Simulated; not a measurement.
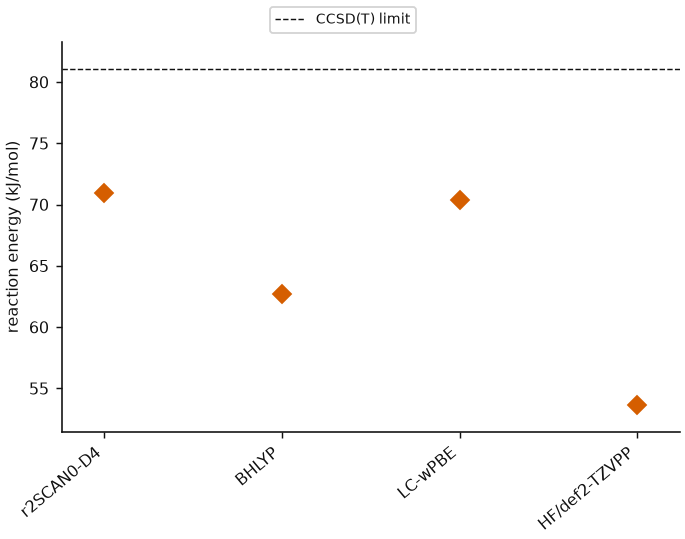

Electronic reaction energy of C₂H₆ClGa (C[CH2][GaH][Cl]) + AlHOF₂ ([OH][Al]([F])[F]) → C₂H₅AlF₂O (CC[O][Al]([F])[F]) + GaH₂Cl ([Cl][GaH2]) (SMILES in brackets) at several levels (functionals in def2-TZVPP unless a basis is named), isolated molecules at PBE0-D4 triple-zeta geometries, minima by their frequencies, no zero-point or thermal terms. The line is frozen-core CCSD(T) at the basis limit (MP2 extrapolated from triple and quadruple zeta, plus CCSD(T) less MP2 in a smaller set). No dispersion term is added to BHLYP and LC-wPBE. The limit lies 5.8 kJ/mol from CCSD(T)/def2-TZVPP, so the line itself is uncertain by a part of that.

Question: What range do the values span, the line included?

Answer: From 53.6 kJ/mol (HF/def2-TZVPP) to 81.1 kJ/mol (CCSD(T) limit).

Question: Give the values.

Answer:
```tsv
level	kJ/mol	less CCSD(T) limit
r2SCAN0-D4	70.9	−10.2
BHLYP	62.7	−18.4
LC-wPBE	70.3	−10.7
HF/def2-TZVPP	53.6	−27.5
CCSD(T) limit	81.1	0.0
```

Note: no scalar relativity up to krypton; outer-core shells are correlated without core-valence functions, which makes the correlated values less sure; one conformer of each flexible molecule.
